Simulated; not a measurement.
**Geometry relaxation of NaF**

The run: geometry relaxation of NaF (2 atoms in the cell). Method and program: DFT PBEsol, scalar-relativistic, plane waves, PAW, no spin polarisation.

The structure was built on a prototype by a generator; it need not be a known phase.

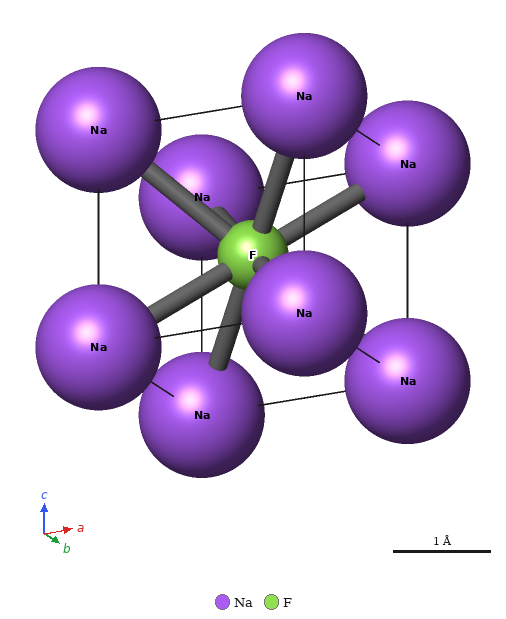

The structure as given in the input (ball-and-stick view of the cell of the calculation, seen at an oblique angle).

**The input**
```yaml
crystal:
  lattice:
    - [2.3785193017, 0.0, 0.0]
    - [0.0, 2.3785193017, 0.0]
    - [0.0, 0.0, 2.3785193017]
  atoms:
    - { symbol: Na, position: [0.0, 0.0, 0.0] }
    - { symbol: F, position: [0.5, 0.5, 0.5] }
basis:
  ecutwfc: 420
kpoints:
  mp_grid: { grid: [8, 8, 8] }
hamiltonian:
  xc: pbesol
scf:
  occupations: { method: gaussian, width: 0.1 }
output:
  forces: true
  stress: true
  eigenvalues: true
relax:
  adjacent_minimum: "off"
  f_tol: 0.05
  max_steps: 60
  cell: { stress_tol: 0.88, p_target: 88.0 }
```

Launched with:
```bash
dft run input.yaml --threads 1 --pin off --max-ram 2560MiB --backend cpu --events-out ev --progress --plain --runs-dir out
```

**What the program printed**
```
Engine: dft, aarch64-unknown-linux-gnu
Pseudopotentials: kind: paw
Pseudopotential: Na, paw, valence charge 9, recommended cutoff 420 eV (normal), Na.paw
Pseudopotential: F, paw, valence charge 7, recommended cutoff 420 eV (normal), F.paw
Functional definition: PBEsol
  exchange = pbesol_x
  correlation = pbesol_c
Crystal: 2 atoms, lattice volume = 13.456 Å³
Basis set: ecut = 420 eV, 251 PW (Γ), exchange–correlation on 32×32×32 points (8 copies of the dense FFT grid, shifted against one another)
Bands: 12, of which v1, the nominal top of the filled ones, is band 8 counted from 1 (7 counted from 0)
Symmetry: 48 space group operations
Space group: Pm-3m (ITA 221), of the structure as read, at distance tolerance 2.4e-5 Å
k-points: 35 of 512
Non-local potential: Na, projectors of the file, l = 0: 3, l = 1: 2, l = 2: 1
Non-local potential: F, projectors of the file, l = 0: 2, l = 1: 2, l = 2: 1
PAW form: soft (Blöchl's): semilocal exchange-correlation on the pseudo side does not see the compensation charge
PAW frozen core: Na, regenerated for the run's functional, and the local potential with it (the file was generated under x = pbe(κ = 0.804, μ = 0.2195149727645171), c = pbe(β = 0.06672455060314922))
PAW frozen core: F, regenerated for the run's functional, and the local potential with it (the file was generated under x = pbe(κ = 0.804, μ = 0.2195149727645171), c = pbe(β = 0.06672455060314922))
PAW one-centre angular grid: Na, 110 points (default); XC on 64 Gauss nodes
PAW one-centre angular grid: F, 110 points (default); XC on 64 Gauss nodes
Initial density: superposition of atomic densities (neutral atoms: chi_scale 0, normalization atom), corrected by the library's trained network
Initial wavefunctions: pseudopotential atomic-orbital guess
Functional: x = pbesol(κ = 0.804, μ = 0.12345679012345678), c = pbesol(β = 0.046)
SCF iter   1: F=—  HF=-2277.150365 eV  |F-HF|=—  |Δ(HF+E_count)|=         —  Δρ=3.00e-2  dr2=8.13e-2  ethr=1.77e-3  ⟨swp⟩=5.0  Hψ=2352  notcnv=0
preconditioner: auto → none  [insulator: Δε(μ)=10.225 eV  Ē_g=32.173 eV  σ=0.100 eV  W_gap=1.00  n_scr=6 (ndim 8)  ℏωp=37.9 eV  f_vac=0.000  D(μ)=0.00/eV (n_scr^D=0)  ε∞_Penn≈2.4]
SCF iter   2: F=—  HF=-2277.122474 eV  |F-HF|=—  |Δ(HF+E_count)|=   2.79e-2  Δρ=1.02e-2  dr2=4.71e-3  ethr=5.08e-4  ⟨swp⟩=2.3  Hψ=967  notcnv=0
SCF iter   3: F=—  HF=-2277.121002 eV  |F-HF|=—  |Δ(HF+E_count)|=   1.47e-3  Δρ=2.41e-3  dr2=4.24e-4  ethr=2.94e-5  ⟨swp⟩=2.3  Hψ=646  notcnv=0
SCF iter   4: F=—  HF=-2277.121029 eV  |F-HF|=—  |Δ(HF+E_count)|=   2.70e-5  Δρ=5.37e-4  dr2=1.31e-5  ethr=2.65e-6  ⟨swp⟩=2.0  Hψ=700  notcnv=0
SCF iter   5: F=—  HF=-2277.120985 eV  |F-HF|=—  |Δ(HF+E_count)|=   4.43e-5  Δρ=4.95e-5  dr2=9.00e-8  ethr=8.18e-8  ⟨swp⟩=2.0  Hψ=700  notcnv=0
SCF iter   6: F=-2277.120985 eV  HF=-2277.120985 eV  |F-HF|=1.23e-11  |Δ(HF+E_count)|=   2.51e-7  Δρ=3.55e-6  dr2=1.00e-9  ethr=5.63e-10  ⟨swp⟩=2.2  Hψ=1510  notcnv=0
SCF 1 converged in 6 iterations: F = -2277.120985 eV  dr2 = 1.00e-9
  greatest PAW one-centre occupation: 1.001 electrons in one spin orbital (limit 2), on the Na atom at site 0 (counted from 0), in its partial waves of l = 1
relax step   1: F+E_penalty+E_count = -2277.12098536 eV  Δ(F+E_penalty+E_count) = +0.000e0 eV  max|allowed force component| = 4.881e-30 eV/Å  Δτ_max = 0.0000 Å  P = +87.999 GPa  Ω = 13.456 Å³  (6 SCF iters, dr2 threshold 1.00e-7 eV, accepted)
Initial density: handed on by an earlier stage of this run
Initial wavefunctions: pseudopotential atomic-orbital guess (no wavefunctions were taken with the density)
iter 1 solved again at ethr=6.70e-7 eV; its pass at ethr=3.10e-3 eV (dr2=1.07e-4 eV) is discarded
SCF iter   1: F=—  HF=-2277.121028 eV  |F-HF|=—  |Δ(HF+E_count)|=         —  Δρ=1.81e-5  dr2=2.35e-8  ethr=6.70e-7  ⟨swp⟩=2.2  Hψ=3291  notcnv=0
eigensolver tolerance schedule: the retry pair's looser diagonalisation over-reported the residual by 4565.46 of it (diagonalisation noise at 76.77 of the residual, at the tolerance the schedule requests for it); recorded, not acted on — ethr = c·dr2/N_el stays at c = 1.0e-1
preconditioner: auto → none  [insulator: Δε(μ)=10.557 eV  Ē_g=32.262 eV  σ=0.100 eV  W_gap=1.00  n_scr=6 (ndim 8)  ℏωp=37.9 eV  f_vac=0.000  D(μ)=0.00/eV (n_scr^D=0)  ε∞_Penn≈2.4]
SCF iter   2: F=—  HF=-2277.120985 eV  |F-HF|=—  |Δ(HF+E_count)|=   4.25e-5  Δρ=1.56e-5  dr2=1.91e-8  ethr=1.47e-10  ⟨swp⟩=2.6  Hψ=748  notcnv=0
SCF iter   3: F=-2277.120985 eV  HF=-2277.120985 eV  |F-HF|=1.43e-9  |Δ(HF+E_count)|=   4.81e-9  Δρ=5.71e-6  dr2=2.54e-9  ethr=3.87e-11  ⟨swp⟩=2.9  Hψ=1373  notcnv=0
SCF 2 converged in 3 iterations: F = -2277.120985 eV  dr2 = 2.54e-9
relax step   2: F+E_penalty+E_count = -2277.12098536 eV  Δ(F+E_penalty+E_count) = +9.159e-10 eV  max|allowed force component| = 2.104e-30 eV/Å  Δτ_max = 0.0000 Å  P = +88.001 GPa  Ω = 13.456 Å³  stress off target by 8.17e-4 GPa  SCF on the basis re-selected at this cell (its energy is not comparable with the rows above)  (3 SCF iters)
basis re-selected at this cell: Δ(F+E_penalty+E_count) = +9.159e-10 eV, ΔP = +0.001 GPa vs the last step (what re-selecting the basis moved, of the pressure what is left beyond the Pulay correction that the steps carried, after the strain that the cell walked since its last selection, with what the two solves' SCF thresholds leave and, on support functions, any second-order correction that the steps lacked; it is no measure of the basis error at this ecutwfc). This SCF's stress stands 8.17e-4 GPa from its target on what of the cell is left free (relax.cell.stress_tol is 8.80e-1 GPa) and its largest allowed force component is 2.10e-30 eV/Å (relax.f_tol is 5.00e-2 eV/Å): within both
SCF converged after 3 iterations
Free energy (F): -2277.120985 eV
Harris-Foulkes:  -2277.120985 eV  (|F-HF|=1.43e-9)
Internal energy: -2277.120985 eV  (E = F + TS)
E sigma→0 (E₀):  -2277.120985 eV
Fermi energy:    14.214682 eV
--- Per-component energies (eV) ---
  E_band       = -124.648042
  E_kinetic    = 338.346614
  E_local      = -1239.110028  (includes V_loc(G=0)·N_el)
  E_nonlocal   = 192.237491
  E_hartree    = 422.713323
  E_xc         = -120.965269
  E_vxc        = -156.470470  (∫ρ·V_xc dr)
  E_paw        = -448.068693  (= ΣΔE_a)
  E_vpaw       = -105.081273  (= ΣTr[D̂ρ^β])
  E_aug_tail   = 0.002208  (compensation charges beyond the density's cutoff)
  E_ewald      = -1422.373767
  E_core_change = 0.097136  (= ΣΔE_core)
  E_smearing   = -0.000000  (= −TS)
  E_closure    = -0.000000  (closes the sum)
  Σ components = -2277.120985   (vs F -2277.120985, Δ=0.00e0)
--- Forces (eV/Å), atoms counted from 1 ---
  atom   1  Na    -0.00000000     0.00000000     0.00000000
  atom   2  F      0.00000000    -0.00000000     0.00000000
  max |Σ_I F_I| component: 4.21e-30 eV/Å
--- Stress (GPa, compression-positive) ---
       88.000817       0.000000       0.000000
        0.000000      88.000817       0.000000
        0.000000       0.000000      88.000817
  P = ⅓ Tr σ = 88.0008 GPa (880.008 kbar)
--- Band table (eV; the first three rows and the last of 35) ---
  k-point 0: bands = ["-38.9140", "-12.7835", "-10.4876", "-10.4876", "-10.4876", "8.3821", "8.3821", "8.3821", "19.4920", "26.2730", "26.2730", "41.8504"]
  k-point 1: bands = ["-38.8881", "-12.9712", "-10.4668", "-10.4668", "-10.2949", "7.6274", "8.3953", "8.3953", "20.1462", "26.6824", "26.7149", "41.5244"]
  k-point 2: bands = ["-38.8251", "-13.3768", "-10.4165", "-10.4165", "-9.8516", "6.0386", "8.4269", "8.4269", "21.6594", "27.3477", "27.9086", "40.6062"]
  k-point 34: bands = ["-38.4515", "-11.1077", "-11.1077", "-11.1077", "-10.5451", "5.5000", "5.5000", "5.5000", "27.2412", "27.2412", "27.2412", "34.3747"]
--- Relaxed structure (1 steps of the walk, 1 accepted, 1 SCFs on fresh bases) ---
  F+E_penalty+E_count = -2277.12098536 eV   max|allowed force component| = 2.104e-30 eV/Å   (the final SCF, on the basis selected at the relaxed cell)
  cell:  # Å, volume = 13.4561 Å³
    - [2.3785193017, 0.0, 0.0]
    - [0.0, 2.3785193017, 0.0]
    - [0.0, 0.0, 2.3785193017]
  atoms:
    - { symbol: Na, position: [0.0, 0.0, 0.0] }
    - { symbol: F, position: [0.5, 0.5, 0.5] }
```

**Trajectory as extended XYZ (Å, eV, eV/Å), 2 frames, from step=1 to step=2**
```
2
Lattice="2.3785 0.0000 0.0000 0.0000 2.3785 0.0000 0.0000 0.0000 2.3785" Properties=species:S:1:pos:R:3:forces:R:3 step=1 energy=-2277.12099 pressure_GPa=88.00
Na    0.0000    0.0000    0.0000    0.0000   0.0000   0.0000
F     1.1893    1.1893    1.1893    0.0000   0.0000   0.0000
2
Lattice="2.3785 0.0000 0.0000 0.0000 2.3785 0.0000 0.0000 0.0000 2.3785" Properties=species:S:1:pos:R:3:forces:R:3 step=2 energy=-2277.12099 pressure_GPa=88.00
Na    0.0000    0.0000    0.0000    0.0000   0.0000   0.0000
F     1.1893    1.1893    1.1893    0.0000   0.0000   0.0000
```

**Key numbers**

- outcome: converged
- space group (tolerance 0.01 Å): Pm-3m (221)
- electrons treated: 16
- free energy: −2277.1210 eV
- Fermi energy: 14.215 eV
- gap on the k-point mesh: 10.56 eV
- pressure: 88.00 GPa
- final volume: 13.46 Å³
- largest force (length of the vector) at the end: under 0.001 eV/Å
- final cell: a = 2.379 Å, b = 2.379 Å, c = 2.379 Å, α = 90.00°, β = 90.00°, γ = 90.00°
- hardware: 1 thread of Arm Neoverse V2, 112 GiB of memory available, shared host
- wall time: 1.2 s
- peak memory: 0.24 GiB

**Remarks**

The cell was relaxed to the target pressure of the input; what is minimised is then the enthalpy E + pV.
